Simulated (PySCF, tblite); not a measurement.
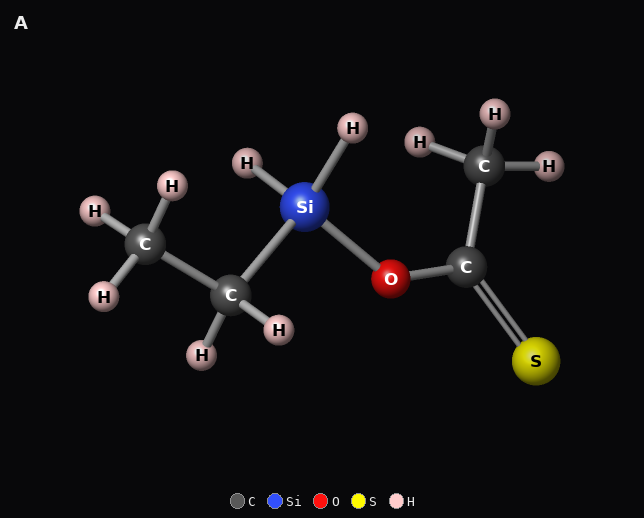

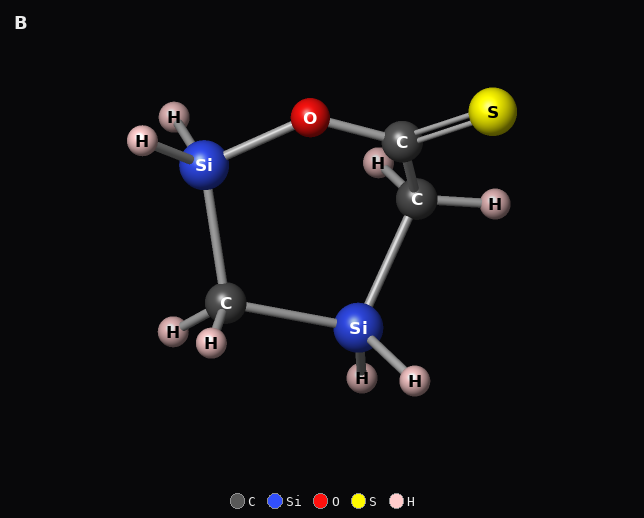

Two related species, optimised with GFN2-xTB; properties computed with PySCF 2.14.0. Both: charge 0, singlet.

Question: What are A and B?

Answer: A is C4H10OSSi (CC[SiH2]OC(C)=S), B is C3H8OSSi2 (S=C1C[SiH2]C[SiH2]O1).

Compare them. With PBE0/pcSseg-1: dipole moment (D), HOMO–LUMO gap (eV), HOMO energy (Kohn–Sham orbital) (eV), shielding of O (ppm), Hirshfeld charge of O (e), IAO charge of O (e). With B3LYP/def2-SVPD: lowest vertical singlet excitation (eV), mean static polarisability (bohr³). With GFN2-xTB: mean O–C length (Å), mean O–Si length (Å).

```json
{"quantity": "dipole moment (D)", "A": "4.20", "B": "4.97"}
{"quantity": "HOMO–LUMO gap (eV)", "A": "4.92", "B": "4.84"}
{"quantity": "HOMO energy (Kohn–Sham orbital) (eV)", "A": "−6.24", "B": "−6.18"}
{"quantity": "shielding of O (ppm)", "A": "96.1", "B": "93.0"}
{"quantity": "Hirshfeld charge of O (e)", "A": "−0.17", "B": "−0.18"}
{"quantity": "IAO charge of O (e)", "A": "−0.53", "B": "−0.55"}
{"quantity": "lowest vertical singlet excitation (eV)", "A": "3.04", "B": "3.02"}
{"quantity": "mean static polarisability (bohr³)", "A": "103.5", "B": "111.6"}
{"quantity": "mean O–C length (Å)", "A": "1.317", "B": "1.326"}
{"quantity": "mean O–Si length (Å)", "A": "1.645", "B": "1.643"}
```

Each is one conformer, and GFN2-xTB frequency runs at these geometries show minima.

The geometry is semi-empirical. Around Si such bond lengths and angles can be off by a tenth of an ångström or more and by several degrees, and values that hang on the shape move with them.

Wall-clock times with 15 to 17 atoms in the input: PBE0/pcSseg-1 NMR shielding in PySCF (2 runs), 58 to 59 s each; TDDFT B3LYP/def2-SVPD in PySCF (2 runs), 83 to 86 s each. They ran on one thread of Arm Neoverse N1. The times give a sense of scale, and aren't a controlled comparison. The hosts were shared with other jobs, which can slow a run.
